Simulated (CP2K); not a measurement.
# C2H6BNO (SMILES OB1CCN1), step by step, part 2 of 2

CP2K 2026.2. Earlier steps stand in the parts before.

## Step 4: The triplet: a structure relaxation at PM3 (run 3)

Input file gas.inp:

```
&GLOBAL
  PROJECT gas
  RUN_TYPE GEO_OPT
  PRINT_LEVEL LOW
&END GLOBAL
&FORCE_EVAL
  METHOD Quickstep
  &DFT
    MULTIPLICITY 3
    LSD T
    &QS
      METHOD PM3
      EPS_DEFAULT 1.0E-10
      &SE
        &COULOMB
          CUTOFF [angstrom] 50
          RC_RANGE [angstrom] 0
        &END COULOMB
        &EXCHANGE
          CUTOFF [angstrom] 50
          RC_RANGE [angstrom] 0
        &END EXCHANGE
      &END SE
    &END QS
    &POISSON
      PERIODIC NONE
      POISSON_SOLVER ANALYTIC
    &END POISSON
    &SCF
      SCF_GUESS ATOMIC
      EPS_SCF 1.0E-06
      MAX_SCF 80
      ADDED_MOS 8
      &DIAGONALIZATION
        ALGORITHM STANDARD
      &END DIAGONALIZATION
      &MIXING
        METHOD DIRECT_P_MIXING
        ALPHA 0.4
      &END MIXING
    &END SCF
    &PRINT
      &MOMENTS
        PERIODIC F
        REFERENCE COM
        MAX_MOMENT 1
      &END MOMENTS
      &MULLIKEN OFF
      &END MULLIKEN
      &HIRSHFELD OFF
      &END HIRSHFELD
    &END PRINT
  &END DFT
  &SUBSYS
    &CELL
      ABC 14.1 11.9 13.5
      PERIODIC NONE
    &END CELL
    &COORD
      O      5.050586     6.802387     7.473746
      B      6.355464     6.658766     7.147222
      C      7.696602     6.032899     7.723052
      C      8.228974     6.182293     6.295618
      N      6.992932     6.895688     5.826496
      H      4.981165     6.610542     8.398592
      H      7.625074     5.004312     8.093686
      H      8.209744     6.633264     8.482654
      H      8.444038     5.229522     5.779854
      H      9.118834     6.825470     6.185254
      H      6.542216     6.544768     5.017346
    &END COORD
  &END SUBSYS
&END FORCE_EVAL
&MOTION
  &GEO_OPT
    OPTIMIZER BFGS
    MAX_ITER 100
    MAX_FORCE 4.5E-04
    RMS_FORCE 3.0E-04
  &END GEO_OPT
  &PRINT
    &TRAJECTORY
      &EACH
        GEO_OPT 1
      &END EACH
    &END TRAJECTORY
    &FORCES ON
      &EACH
        GEO_OPT 1
      &END EACH
    &END FORCES
    &RESTART OFF
    &END RESTART
    &RESTART_HISTORY OFF
    &END RESTART_HISTORY
  &END PRINT
&END MOTION
```

The run is started by

```bash
$ OMP_NUM_THREADS=1 cp2k.psmp -i gas.inp -o gas.out
```

What it wrote:

```text
CP2K| version string:                                       CP2K version 2026.2
[...]
 GLOBAL| Method name                                                        CP2K
[...]
 GLOBAL| Run type                                                        GEO_OPT
[...]
                             - Atoms:                                         11
[...]
                             - Spherical basis functions:                     26
[...]
 Number of electrons:                                                         15
[...]
     1 P_Mix/Diag. 0.40E+00    0.0     0.39546498       -23.5402250330 -2.35E+01
[...]
  *** SCF run converged in    30 steps ***
[...]
 ENERGY| Total FORCE_EVAL ( QS ) energy [hartree]            -30.979078571313508
[...]
 OPT| Step number                                                              0
[...]
 OPT| Total energy [hartree]                                      -30.9790785713
[...]
 OPT| Step number                                                             18
[...]
 OPT| Total energy [hartree]                                      -30.9931089455
[...]
 OPT| Step number                                                             19
[...]
 OPT| Total energy [hartree]                                      -30.9931099812
[...]
 ***                    GEOMETRY OPTIMIZATION COMPLETED                      ***
[...]
    17 DIIS/Diag.  0.16E-06    0.0     0.00000057       -30.9931099812 -1.19E-12
  *** SCF run converged in    17 steps ***
  Core-core repulsion energy [eV]:                           2017.67457342112630
  Core Hamiltonian energy [eV]:                             -1305.32922839039725
  Two-electron integral energy [eV]:                        -3111.42151527379383
  Electronic energy [eV]:                                   -2861.03998602729416
  Total energy [eV]:                                         -843.36541260616764
  Atomic reference energy [eV]:                               841.71007000274801
  Heat of formation [kcal/mol]:                               -38.17311030878833
[...]
 SE_DIPOLE| Moment [Debye]         -1.67345460       0.11350746       2.78996617
 SE_DIPOLE| Derivative [a.u.]       0.00000000       0.00000000       0.00000000
 ENERGY| Total FORCE_EVAL ( QS ) energy [hartree]            -30.993109981173106
[...]
```

It took 2.1 s on 1 thread of Arm Neoverse N1, shared host; peak memory 0.14 GiB.

Step by step:

```
step  energy from the first frame kept (eV)  largest force (eV/Å)
   1                                 0.0000                1.5026
   2                                -0.0891                0.6264
   3                                -0.1234                0.3281
   4                                -0.1478                0.4335
   5                                -0.1566                0.2154
   6                                -0.1593                0.1121
   7                                -0.1614                0.1235
   8                                -0.1633                0.1176
   9                                -0.1650                0.1016
  10                                -0.1665                0.1471
  11                                -0.1680                0.1368
  12                                -0.1694                0.1457
  13                                -0.1702                0.0500
  14                                -0.1705                0.0724
  15                                -0.1708                0.0721
  16                                -0.1712                0.0538
  17                                -0.1715                0.0408
  18                                -0.1716                0.0334
  19                                -0.1716                0.0092
  20                                -0.1716                0.0092
```

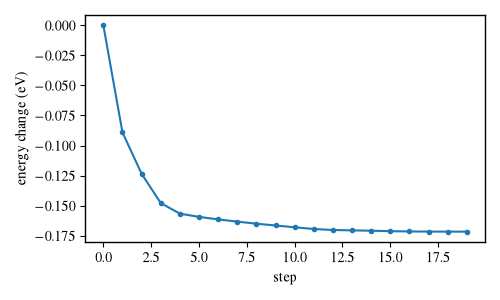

Energy along the run.

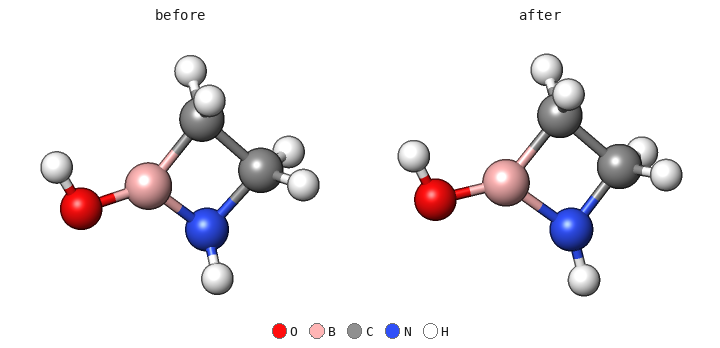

Before and after, at one scale.

After the run. Bond lengths: O1–B2 1.347 Å, B2–C3 1.586 Å, C3–C4 1.532 Å, B2–N5 1.552 Å, C4–N5 1.459 Å, O1–H6 0.947 Å, C3–H7 1.095 Å, C3–H8 1.095 Å, C4–H9 1.106 Å, C4–H10 1.106 Å, N5–H11 0.978 Å. Some angles: O1–B2–C3 140.5°, O1–B2–N5 131.3°, C3–B2–N5 88.2°, B2–C3–C4 87.1°, C3–C4–N5 93.8°, B2–N5–C4 90.9°, B2–O1–H6 104.8°, B2–C3–H7 115.0°, B2–C3–H8 114.9°, C4–C3–H7 114.9°.

## Step 5: Energy and gradient at PM3 (run 4)

Input file calc.inp:

```
&global
   project_name calc
   run_type ENERGY_FORCE
   print_level MEDIUM
&end global

&force_eval
   method Quickstep
   &dft
      charge 0
      multiplicity 1
      &qs
         method PM3
         eps_default 1.0E-10
         &se
            &coulomb
               cutoff [angstrom] 50
               rc_range [angstrom] 0
            &end coulomb
            &exchange
               cutoff [angstrom] 50
               rc_range [angstrom] 0
            &end exchange
         &end se
      &end qs
      &poisson
         periodic NONE
         poisson_solver ANALYTIC
      &end poisson
      ! self-consistent field
      &scf
         scf_guess ATOMIC
         eps_scf 1.0E-06
         max_scf 150
         &diagonalization
            algorithm STANDARD
         &end diagonalization
         &mixing
            method DIRECT_P_MIXING
            alpha 0.4
         &end mixing
      &end scf
      &print
         &moments
            periodic F
            reference COM
            max_moment 1
         &end moments
         &mo ON
            energies T
            occupation_numbers T
            ndigits 6
            &each
               qs_scf 0
            &end each
            add_last NUMERIC
         &end mo
         &hirshfeld OFF
         &end hirshfeld
      &end print
   &end dft
   &subsys
      ! box in angstrom
      &cell
         abc [angstrom] 14 11.9 13.7
         periodic NONE
      &end cell
      &coord
         O      5.021992     6.872908     7.770936
         B      6.260136     6.549906     7.348559
         C      7.645628     6.020333     7.910972
         C      8.183270     6.143505     6.481964
         N      6.906757     6.595165     5.937878
         H      5.025616     6.682739     8.698412
         H      7.623676     5.000158     8.309136
         H      8.126338     6.675514     8.645062
         H      8.533988     5.203651     6.016428
         H      8.978008     6.899842     6.339076
         H      6.665132     6.742673     5.001587
      &end coord
   &end subsys
   ! extra output
   &print
      &forces ON
      &end forces
   &end print
&end force_eval
```

The run is started by

```bash
$ OMP_NUM_THREADS=1 cp2k.psmp calc.inp > calc.out
```

What it wrote:

```text
CP2K| version string:                                       CP2K version 2026.2
[...]
 GLOBAL| Method name                                                        CP2K
[...]
 GLOBAL| Run type                                                   ENERGY_FORCE
[...]
                             - Atoms:                                         11
[...]
                             - Spherical basis functions:                     26
[...]
 Number of electrons:                                                         28
[...]
     1 P_Mix/Diag. 0.40E+00    0.0     0.79544306       -23.5421850155 -2.35E+01
[...]
    19 DIIS/Diag.  0.29E-06    0.0     0.00000044       -31.0621084068 -3.36E-12
  *** SCF run converged in    19 steps ***
  Core-core repulsion energy [eV]:                           2017.67448125717260
  Core Hamiltonian energy [eV]:                             -1330.38572618429293
  Two-electron integral energy [eV]:                        -3065.06342064957153
  Electronic energy [eV]:                                   -2862.91743650907893
  Total energy [eV]:                                         -845.24295525190610
  Atomic reference energy [eV]:                               841.71007000274801
  Heat of formation [kcal/mol]:                               -81.47027572769598
[...]
 SE_DIPOLE| Moment [Debye]         -0.44446227       0.46698931      -0.69271805
 SE_DIPOLE| Derivative [a.u.]       0.00000000       0.00000000       0.00000000
 ENERGY| Total FORCE_EVAL ( QS ) energy [hartree]            -31.062108406819107
 FORCES| Atomic forces [hartree/bohr]
 FORCES|   Atom     x               y               z               |f|
 FORCES|      1 -3.15829772E-03 -6.80785290E-04  1.52587662E-03   3.57303968E-03
 FORCES|      2  2.40067029E-02  2.37954111E-04 -5.32665809E-02   5.84269377E-02
 FORCES|      3 -1.89431458E-04  6.40760614E-04  2.16684105E-03   2.26752257E-03
 FORCES|      4  1.25105149E-02 -4.82782041E-03 -4.45229145E-03   1.41295340E-02
 FORCES|      5 -3.24815447E-02  6.67339610E-03  5.11231152E-02   6.09356863E-02
 FORCES|      6 -3.14188442E-03  1.29174198E-03  2.06747390E-03   3.97674281E-03
 FORCES|      7  7.71604574E-04 -7.54690316E-05  6.66539296E-04   1.02242057E-03
 FORCES|      8  8.42523862E-04 -6.38300844E-04  7.30755634E-04   1.28502071E-03
 FORCES|      9  1.73619095E-03 -3.56519633E-04  2.22995598E-03   2.84853803E-03
 FORCES|     10  1.50303234E-03 -1.47000337E-03  1.58446066E-03   2.63259030E-03
 FORCES|     11 -2.39941124E-03 -7.94954228E-04 -4.37614605E-03   5.05368982E-03
 FORCES| Sum     1.38777878E-16  2.77555756E-16  7.49400542E-16
 FORCES| Total atomic force                                       8.11108913E-16
[...]
```

Wall time 0.45 s (1 thread of Arm Neoverse N1, shared host); peak memory 0.13 GiB.

## Step 6: Results

The summary covers parts 1 to 2.

| quantity | value |
| --- | --- |
| run 1, PM3: total energy at the end | -31.07604 Eh |
| run 1, PM3: dipole moment | 1.71 D |
| run 1, PM3: heat of formation | -90.2 kcal/mol |
| triplet, run 2: total energy | -30.97908 Eh |
| triplet, run 2: dipole moment | 2.87 D |
| triplet, run 2: HOMO energy (highest over α and β) | -7.06 eV |
| triplet, run 2: LUMO energy (lowest over α and β) | -2.15 eV |
| triplet, run 2: heat of formation at this unrelaxed shape | -29.4 kcal/mol |
| triplet, run 2: largest force on an atom | 2.685 eV/Å |
| triplet, run 3: total energy at the end | -30.99311 Eh |
| triplet, run 3: dipole moment | 3.26 D |
| triplet, run 3: heat of formation | -38.2 kcal/mol |
| run 4, PM3: total energy | -31.06211 Eh |
| run 4, PM3: dipole moment | 0.95 D |
| run 4, PM3: HOMO energy | -8.70 eV |
| run 4, PM3: heat of formation at this unrelaxed shape | -81.5 kcal/mol |
| run 4, PM3: largest force on an atom | 3.133 eV/Å |
| adiabatic energy of the triplet above the singlet (no zero-point term) | 2.257 eV |

What this shows: The adiabatic energy of the triplet above the singlet (no zero-point term) is 2.26 eV (218 kJ/mol). The largest force (run 4, PM3) is 3.13 eV/Å: the shape isn't a stationary point for this species at this level. The optimisation (run 1, PM3) took 36 steps. The optimisation (triplet, run 3) took 19 steps.
